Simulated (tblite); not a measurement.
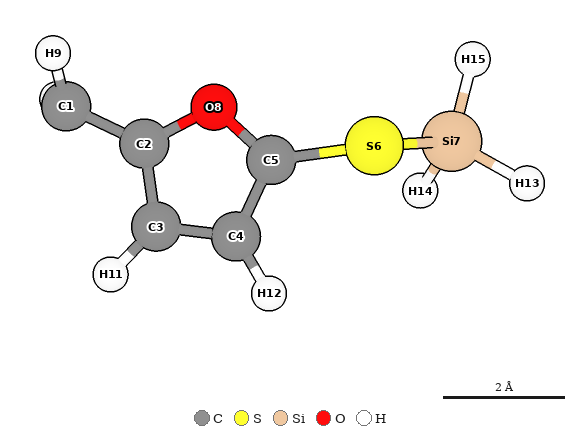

This is the input geometry for a relaxation of C₅H₇OSSi (multiplicity 2). The picture is a ball-and-stick view, seen from a free direction.

The calculation used tblite, GFN2-xTB geometry optimisation, gas phase.

```xyz
15

C    -3.2268    0.3287   -0.4662
C    -1.8607   -0.1329   -0.2207
C    -1.3756   -1.3637   -0.6421
C    -0.0807   -1.4110   -0.2245
C     0.1996   -0.2322    0.4729
S     1.7740    0.1081    1.1834
Si    3.1412    1.1032   -0.1489
O    -0.8934    0.4919    0.4355
H    -3.6812    0.8211    0.4010
H    -3.3104    0.8524   -1.4173
H    -1.9225   -2.1342   -1.2138
H     0.6430   -2.2305   -0.3559
H     4.4706    0.5140    0.1665
H     2.9043    0.7507   -1.5660
H     3.2140    2.5424    0.0685
```

> Predict the outcome.

The atom that moves furthest after the best rigid fit is H9 (2.35 Å). Largest moves by element: H 2.35 Å, S 1.46 Å, O 1.16 Å, C 1.15 Å, Si 0.77 Å. Among the contacts that change: Si7–O8 4.122 → 2.679 Å, C1–C2 1.463 → 1.358 Å, C2–O8 1.325 → 1.381 Å, C5–O8 1.312 → 1.356 Å. Among the angles between lasting bonds that change: C5–S6–Si7 114.1° → 94.6°, S6–C5–O8 130.5° → 116.6°, C4–C5–S6 122.9° → 132.4°. Among other motions, torsion angles change about C5–S6 by about 90°, S6–Si7 by about 35°. Over 209 geometry steps the energy falls by 168.9 kJ/mol.

History of the run:

```
step  E − E(0), kJ/mol
   0              0.00
   1            -27.94
   2            -35.05
   3            -43.58
   4            -51.85
   5            -58.71
   6            -63.94
   7            -70.26
   8            -76.07
   9            -84.08
  10            -93.74
  20           -139.70
  31           -141.74
  41           -141.97
  52           -142.51
  62           -142.71
  73           -143.12
  83           -144.82
  94           -145.66
 104           -145.83
 115           -145.52
 125           -147.59
 136           -151.56
 146           -154.34
 157           -154.81
 167           -155.64
 178           -163.98
 188           -168.62
 199           -168.86
 209           -168.91
```

The structure at the end:

```xyz
15

C    -2.2556    0.9023   -0.6716
C    -1.3409   -0.0687   -0.4185
C    -1.4793   -1.4702   -0.2652
C    -0.2136   -1.9885   -0.0177
C     0.6568   -0.9174   -0.0235
S     2.3556   -0.8028    0.2074
Si    2.4226    1.3588   -0.0567
O    -0.0041    0.2427   -0.2633
H    -1.9610    1.9302   -0.7567
H    -3.2899    0.6480   -0.7900
H    -2.4026   -2.0068   -0.3306
H     0.0624   -3.0095    0.1477
H     3.8488    1.5947    0.1160
H     1.9713    1.6432   -1.4089
H     1.6249    1.9521    1.0038
```

After the run, drawn alike:

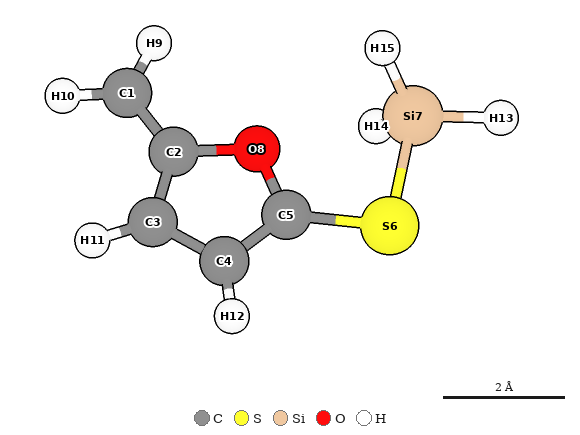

Time and hardware: the GFN2-xTB geometry optimisation behind this (15 atoms in its input) took 1.4 s of wall time on one thread of Arm Neoverse V2, with a peak memory of 0.18 GiB. The host was shared, so the time is rough.
